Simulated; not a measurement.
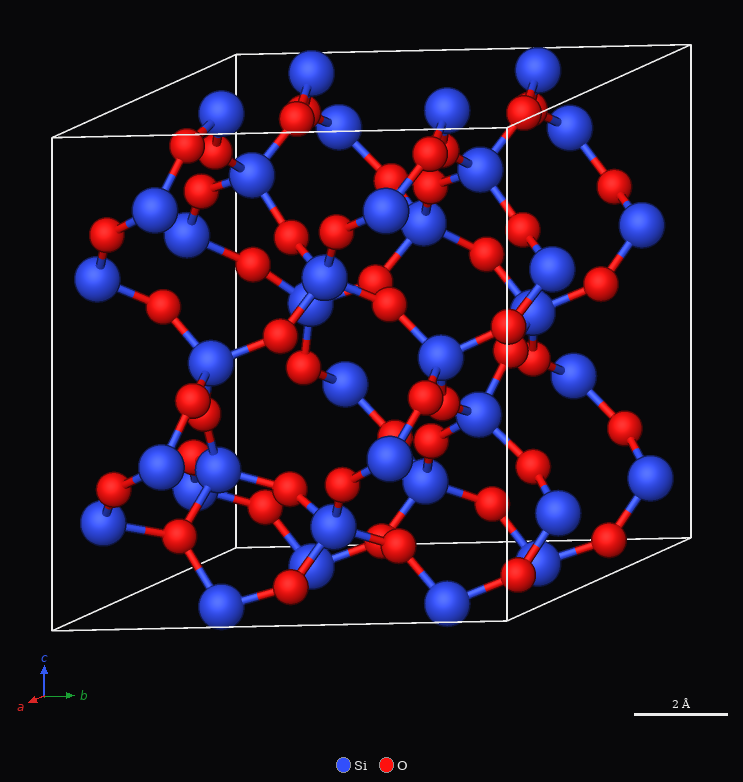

Figure 1. The structure (ball-and-stick view of the cell of the calculation, seen slightly off an axis). An atom can appear more than once, as a periodic image.

# Si24O47 (charge +2): single-point calculation (part 1 of 2)

The run: single-point calculation of Si24O47 (defect cell, 71 atoms in the cell, total charge +2). Method and program: DFT, HSE06, PAW, plane waves (unnamed code).

Output:
```
Pseudopotentials: kind: paw
Functional definition: HSE06
  parameter a = 0.25
  parameter omega = 0.11/bohr
  exchange = pbe_x - a*pbe_x_sr(omega) + a*exact_x_sr(omega)
  correlation = pbe_c
Crystal: 71 atoms, lattice volume = 924.290 Å³
Basis set: ecut = 420 eV, 18049 PW (Γ), exchange–correlation on 144×144×150 points (8 copies of the dense FFT grid, shifted against one another)
Bands: 259, of which v1, the nominal top of the filled ones, is band 188 counted from 1 (187 counted from 0)
Symmetry: 1 space group operations
k-points: 1
Non-local potential: Si, projectors of the file, l = 0: 2, l = 1: 2, l = 2: 2
Non-local potential: O, projectors of the file, l = 0: 2, l = 1: 2, l = 2: 1
PAW form: soft (Blöchl's): semilocal exchange-correlation on the pseudo side does not see the compensation charge
PAW frozen core: Si, regenerated for the run's functional, and the local potential with it (the file was generated under x = pbe(κ = 0.804, μ = 0.2195149727645171), c = pbe(β = 0.06672455060314922))
PAW frozen core: O, regenerated for the run's functional, and the local potential with it (the file was generated under x = pbe(κ = 0.804, μ = 0.2195149727645171), c = pbe(β = 0.06672455060314922))
PAW one-centre angular grid: Si, 110 points (default); XC on 64 Gauss nodes
PAW one-centre angular grid: O, 110 points (default); XC on 96 Gauss nodes
Initial density: superposition of atomic densities (neutral atoms scaled as one to the charged cell's electrons: chi_scale 0, normalization atom), corrected by the library's trained network
Initial wavefunctions: pseudopotential atomic-orbital guess
Functional: x = pbe(κ = 0.804, μ = 0.2195149727645171), c = pbe(β = 0.06672455060314922), warm-up for x = pbe(κ = 0.804, μ = 0.2195149727645171) + 0.25 (exact − pbe) at short range (hse, ω = 0.20786987370883472 Å⁻¹), c = pbe(β = 0.06672455060314922); HSE06 as pw.x's `hse` composes it (authors' and Libxc's form: `xc: wpbeh`)
SCF iter   1: F=—  HF=-42016.185790 eV  |F-HF|=—  |Δ(HF+E_count)|=         —  Δρ=1.05e-2  dr2=8.76e-1  ethr=1.77e-3  ⟨swp⟩=19.0  Hψ=1525  notcnv=0
preconditioner: auto → none  [insulator: Δε(μ)=5.167 eV  Ē_g=16.728 eV  σ=0.010 eV  W_gap=1.00  n_scr=212 (ndim 8)  ℏωp=23.7 eV  f_vac=0.126  D(μ)=0.00/eV (n_scr^D=0)]
SCF iter   2: F=—  HF=-42015.992392 eV  |F-HF|=—  |Δ(HF+E_count)|=   1.93e-1  Δρ=4.59e-3  dr2=1.28e-1  ethr=2.33e-4  ⟨swp⟩=9.0  Hψ=858  notcnv=0  defer=1
iter 3 solved again at ethr=1.40e-6 eV; its pass at ethr=3.41e-5 eV (dr2=5.26e-3 eV) is discarded
SCF iter   3: F=—  HF=-42015.958012 eV  |F-HF|=—  |Δ(HF+E_count)|=   3.44e-2  Δρ=8.34e-4  dr2=4.96e-3  ethr=1.40e-6  ⟨swp⟩=6.0  Hψ=1391  notcnv=0  defer=13
SCF iter   4: F=—  HF=-42015.962199 eV  |F-HF|=—  |Δ(HF+E_count)|=   4.19e-3  Δρ=6.39e-4  dr2=3.23e-3  ethr=1.32e-6  ⟨swp⟩=7.0  Hψ=878  notcnv=0  defer=8
SCF iter   5: F=-42015.961369 eV  HF=-42015.961419 eV  |F-HF|=4.99e-5  |Δ(HF+E_count)|=   7.80e-4  Δρ=1.19e-4  dr2=1.10e-4  ethr=8.59e-7  ⟨swp⟩=7.0  Hψ=701  notcnv=0  defer=6
SCF 1 stopped early in 5 iterations: F = -42015.961369 eV  dr2 = 1.10e-4
  greatest PAW one-centre occupation: 0.867 electrons in one spin orbital (limit 2), on the O atom at site 47 (counted from 0), in its partial waves of l = 0
Initial density: handed on by an earlier stage of this run
Initial wavefunctions: those handed on with the density
Functional: x = pbe(κ = 0.804, μ = 0.2195149727645171) + 0.25 (exact − pbe) at short range (hse, ω = 0.20786987370883472 Å⁻¹), c = pbe(β = 0.06672455060314922); HSE06 as pw.x's `hse` composes it (authors' and Libxc's form: `xc: wpbeh`)
Exchange kernel: α = 0.2500, screened, ω = 0.2079 Å⁻¹, Wigner–Seitz truncation, v(0) = 895.0449 eV·Å³, q-mesh 1×1×1, nearest image of the exchange supercell L = 9.90 Å, pair-density grid 45×45×54, without the augmentation charges, whose exchange is taken in its separable form (sized by the pseudopotential files, 60×60×75 at the most)
Frozen-core exchange: fock
SCF iter   1: F=—  HF=-42024.035116 eV  |F-HF|=—  |Δ(HF+E_count)|=         —  Δρ=6.91e-3  dr2=3.55e-1  ethr=2.92e-7  ⟨swp⟩=14.0  Hψ=1586  notcnv=0
preconditioner: auto → none  [insulator: Δε(μ)=6.742 eV  Ē_g=19.149 eV  σ=0.010 eV  W_gap=1.00  n_scr=212 (ndim 8)  ℏωp=23.7 eV  f_vac=0.136  D(μ)=0.00/eV (n_scr^D=0)]
SCF iter   2: F=—  HF=-42023.916222 eV  |F-HF|=—  |Δ(HF+E_count)|=   1.19e-1  Δρ=3.10e-3  dr2=5.27e-2  ethr=2.92e-7  ⟨swp⟩=6.0  Hψ=1118  notcnv=0
SCF iter   3: F=—  HF=-42024.027121 eV  |F-HF|=—  |Δ(HF+E_count)|=   1.11e-1  Δρ=9.08e-4  dr2=7.23e-3  ethr=2.92e-7  ⟨swp⟩=7.0  Hψ=1110  notcnv=0
SCF iter   4: F=—  HF=-42024.025493 eV  |F-HF|=—  |Δ(HF+E_count)|=   1.63e-3  Δρ=4.18e-4  dr2=1.89e-3  ethr=2.92e-7  ⟨swp⟩=5.0  Hψ=996  notcnv=0
SCF iter   5: F=—  HF=-42024.025075 eV  |F-HF|=—  |Δ(HF+E_count)|=   4.18e-4  Δρ=6.80e-5  dr2=9.11e-5  ethr=2.92e-7  ⟨swp⟩=3.0  Hψ=583  notcnv=0
SCF iter   6: F=-42024.025942 eV  HF=-42024.025957 eV  |F-HF|=1.56e-5  |Δ(HF+E_count)|=   8.83e-4  Δρ=7.08e-5  dr2=2.96e-5  ethr=4.93e-9  ⟨swp⟩=7.0  Hψ=1055  notcnv=0  defer=1
SCF 2 stopped early in 6 iterations: F = -42024.025942 eV  dr2 = 2.96e-5
  Residual-converged pass: ⟨swp⟩=3.0  Hψ=589  notcnv=0  max |occ|·‖R‖ = 3.3e-6 eV (tolerance 6.7e-6 eV)  dr2=2.96e-5  dr2_onsite=1.52e-6  max |Δocc| = 0.0e0
  greatest PAW one-centre occupation: 0.870 electrons in one spin orbital (limit 2), on the O atom at site 47 (counted from 0), in its partial waves of l = 0
hybrid outer 1: dexx = +1.339e-1 eV, tail = 1.76e-4 eV
SCF iter   1: F=—  HF=-42024.024483 eV  |F-HF|=—  |Δ(HF+E_count)|=         —  Δρ=3.09e-5  dr2=6.00e-6  ethr=2.34e-7  ⟨swp⟩=17.0  Hψ=718  notcnv=0
preconditioner: auto → none  [insulator: Δε(μ)=6.634 eV  Ē_g=19.123 eV  σ=0.010 eV  W_gap=1.00  n_scr=212 (ndim 8)  ℏωp=23.7 eV  f_vac=0.146  D(μ)=0.00/eV (n_scr^D=0)]
SCF iter   2: F=—  HF=-42024.024483 eV  |F-HF|=—  |Δ(HF+E_count)|=   3.64e-7  Δρ=1.43e-5  dr2=8.35e-7  ethr=1.25e-9  ⟨swp⟩=4.0  Hψ=633  notcnv=0
SCF iter   3: F=—  HF=-42024.024485 eV  |F-HF|=—  |Δ(HF+E_count)|=   1.40e-6  Δρ=8.34e-6  dr2=3.62e-7  ethr=1.84e-10  ⟨swp⟩=9.0  Hψ=823  notcnv=0  defer=4
SCF iter   4: F=—  HF=-42024.024485 eV  |F-HF|=—  |Δ(HF+E_count)|=   2.72e-8  Δρ=2.74e-6  dr2=5.13e-8  ethr=9.28e-11  ⟨swp⟩=6.0  Hψ=610  notcnv=0  defer=1
SCF iter   5: F=-42024.024485 eV  HF=-42024.024485 eV  |F-HF|=6.11e-10  |Δ(HF+E_count)|=   5.00e-9  Δρ=9.09e-7  dr2=7.10e-9  ethr=1.03e-11  ⟨swp⟩=5.0  Hψ=638  notcnv=0  defer=1
SCF 3 converged in 5 iterations: F = -42024.024485 eV  dr2 = 7.10e-9
  Residual-converged pass: ⟨swp⟩=2.0  Hψ=447  notcnv=0  max |occ|·‖R‖ = 2.6e-6 eV (tolerance 2.6e-6 eV)  dr2=7.09e-9  dr2_onsite=1.08e-10  max |Δocc| = 0.0e0
```

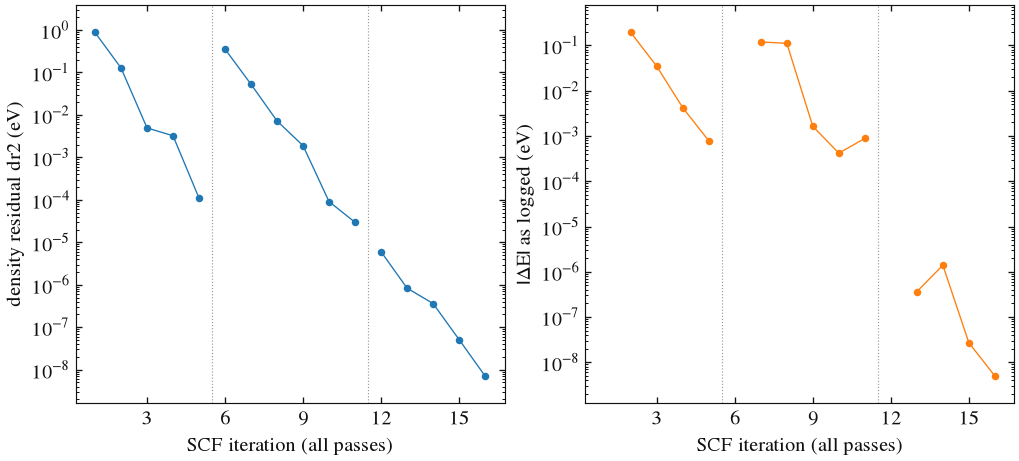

Figure 2. Convergence of the self-consistent field: density residual dr2 and size of the energy change against the SCF iteration. The run starts with a semilocal functional; after that each stretch between dotted lines is one SCF of the hybrid functional between two exact rebuilds of the exchange operator by the outer loop. Early passes are stopped at a loose threshold. The passes take 5, 6 and 5 iterations.

```
hybrid outer 2: dexx = +1.557e-6 eV, tail = 3.15e-8 eV, Δε = 2.40e-3 eV (about 3.87e-5 eV left of the loop's levels), ΔF = 3.83e-3 eV/Å (tail 3.02e-4)
NSCF: frozen V_eff on 1 k-points
hybrid SCF converged: 2 outer / 11 inner (+5 warm-up), last move |dexx| = 1.56e-6 eV, tail = 3.15e-8 eV
Stability not checked: this state was not tested for a lower state beside it, because the functional holds exact exchange (a hybrid, or Hartree-Fock), whose exchange loop this test does not read (fock_operator; see scf.lower_state_search)
Free energy (F): -42024.024485 eV
Harris-Foulkes:  -42024.024485 eV  (|F-HF|=6.11e-10)
Internal energy: -42024.024485 eV  (E = F + TS)
E sigma→0 (E₀):  -42024.024485 eV
Fermi energy:    4.343053 eV
--- Per-component energies (eV) ---
  E_band       = -2396.942252
  E_kinetic    = 9487.591275
  E_local      = -24156.497257  (includes V_loc(G=0)·N_el)
  E_nonlocal   = 2759.362596
  E_hartree    = 8796.966285
  E_xc         = -3866.452705
  E_vxc        = -4444.441226  (∫ρ·V_xc dr)
  E_exx        = -1079.783021  (= α·E_x^exact, valence–valence)
  E_paw        = -19658.121264  (= ΣΔE_a)
  E_vpaw       = -1477.444197  (= ΣTr[D̂ρ^β])
  E_aug_tail   = 0.120556  (compensation charges beyond the density's cutoff)
  E_ewald      = -14304.539152
  E_core_change = -2.671806  (= ΣΔE_core)
  E_smearing   = -0.000000  (= −TS)
  E_closure    = 0.000010  (closes the sum)
  E_deformation_potential = 23.141600  (in the stress; not in F)
  Σ components = -42024.024485   (vs F -42024.024485, Δ=0.00e0)
--- Forces (eV/Å), atoms counted from 1 ---
  atom   1  Si    -0.05605664    -0.00510585     0.01766432
  atom   2  Si     0.00040224     0.03787284    -0.00738990
  atom   3  Si    -0.01081262    -0.01178640     0.00283657
  atom   4  Si     0.00016043     0.03578976    -0.00033957
  atom   5  Si     0.07345300    -0.09850950     0.05586250
  atom   6  Si    -0.03500846    -0.01573793     0.00702569
  atom   7  Si    -0.01957503     0.01577351     0.03635129
  atom   8  Si    -0.03682457    -0.01049308     0.00071334
  atom   9  Si     0.03945083    -0.01338623    -0.04897457
  atom  10  Si     0.00345154    -0.04148790     0.03780232
  atom  11  Si     0.01466936    -0.01518133     0.00531908
  atom  12  Si     0.02185855    -0.00772586    -0.04431487
  atom  13  Si    -0.15519137     0.01095746     0.16291067
  atom  14  Si    -0.01882326    -0.02867957    -0.03084681
  atom  15  Si     0.01276750    -0.04106687     0.01823664
  atom  16  Si     0.02732704    -0.02117987    -0.00700977
  atom  17  Si     0.01048391     0.02901427     0.01175071
  atom  18  Si     0.23918779    -0.00664090    -0.02642191
  atom  19  Si    -0.01173144     0.02185741     0.00158526
  atom  20  Si     0.00601820     0.02629455    -0.00723350
  atom  21  Si     0.09043991     0.04662819    -0.11952307
  atom  22  Si    -0.01925316     0.01256619     0.03366799
  atom  23  Si     0.00163309    -0.03754456    -0.03030269
  atom  24  Si     0.01438299    -0.00080475    -0.00688964
  atom  25  O      0.18502662    -0.04958026    -0.19127238
  atom  26  O     -0.10075529     0.20598621    -0.19343489
  atom  27  O      0.20763126    -0.01998850    -0.16373126
  atom  28  O      0.25934144    -0.00809646    -0.06616538
  atom  29  O     -0.00550223     0.04170814     0.04105208
  atom  30  O      0.22731673     0.02561417    -0.12725933
  atom  31  O      0.24610973    -0.00428168    -0.14492853
  atom  32  O      0.22267991     0.04320754    -0.09609464
  atom  33  O      0.05415202     0.19292160    -0.21803314
  atom  34  O     -0.09727116     0.15369185    -0.15774500
  atom  35  O     -0.13110931     0.17900296    -0.07524809
  atom  36  O     -0.17335239     0.17141312    -0.14192087
  atom  37  O     -0.17370911     0.14660782    -0.08317440
  atom  38  O     -0.09900809     0.18795380    -0.10728615
  atom  39  O     -0.12889808     0.14956711    -0.10974183
  atom  40  O     -0.09896447     0.16494495    -0.13045660
  atom  41  O     -0.07206828    -0.22312368    -0.08805949
  atom  42  O     -0.11270688    -0.12833655    -0.18077352
  atom  43  O     -0.08363583    -0.21681020    -0.09870911
  atom  44  O     -0.13958115    -0.16169559    -0.20268848
  atom  45  O     -0.19544768    -0.02905664    -0.17065428
  atom  46  O     -0.10667132    -0.17492771    -0.13742184
  atom  47  O     -0.10875135    -0.19922409    -0.07902778
  atom  48  O     -0.22819864     0.21116486     0.42681985
  atom  49  O     -0.12174828     0.20961585     0.09832910
  atom  50  O     -0.11189956     0.18695394     0.15131944
  atom  51  O     -0.08553923     0.23853821     0.11584827
  atom  52  O     -0.03358310     0.12460190    -0.11496656
  atom  53  O     -0.02428479     0.23100566     0.14633017
  atom  54  O     -0.12705645     0.15209673     0.15984487
  atom  55  O     -0.08393440     0.22043383     0.11594229
  atom  56  O      0.18746470    -0.07555417     0.12674458
  atom  57  O      0.24581682    -0.01158534     0.08048693
  atom  58  O      0.20606066    -0.06440508     0.02277697
  atom  59  O      0.23515743    -0.00845265     0.14003033
  atom  60  O      0.34410399    -0.08545047    -0.02402642
  atom  61  O      0.17085353     0.03097311     0.14831338
  atom  62  O      0.29001198    -0.00592272     0.01303592
  atom  63  O      0.21347287     0.01350347     0.14858397
  atom  64  O     -0.08466594    -0.17096545     0.15309239
  atom  65  O     -0.13361209    -0.40032052     0.03562949
  atom  66  O     -0.02855390    -0.16478977     0.20584808
  atom  67  O     -0.14352296    -0.20758775     0.12797836
  atom  68  O     -0.15763636    -0.28277349     0.16225640
  atom  69  O     -0.07387799    -0.18512846     0.11329169
  atom  70  O     -0.08322628    -0.12256622     0.21287871
  atom  71  O     -0.13871435    -0.16225187     0.09386335
  max |Σ_I F_I| component: 1.23e-4 eV/Å
--- Charged-cell corrections in eV (Makov–Payne, q = +2.000 e, ε = 4.500) ---
  F (periodic)     = -42024.024485  (uncorrected; the corrections below are reported, never added to it)
  E_corr1          = +1.861397  (monopole, q²α_M/2εL)
  F Makov-Payne    = -42022.163088  (F + E_corr1; no measured alignment; for a localised charge, not one spread in a band: unchecked)
--- Band table (eV) ---
```

Cost: the HSE06 single point behind this (71 atoms in its input) needed 19 s of wall time on one NVIDIA H100 GPU, with 4 threads of AMD EPYC 7R13. The command was `dft run in.yaml --threads 4 --pin off --max-ram 38950MiB --runs-dir r --events-out ev --progress --plain --backend cuda --devices 0, --max-vram 37GiB`. The host was shared, so the time is rough. The unnamed code was a development build.
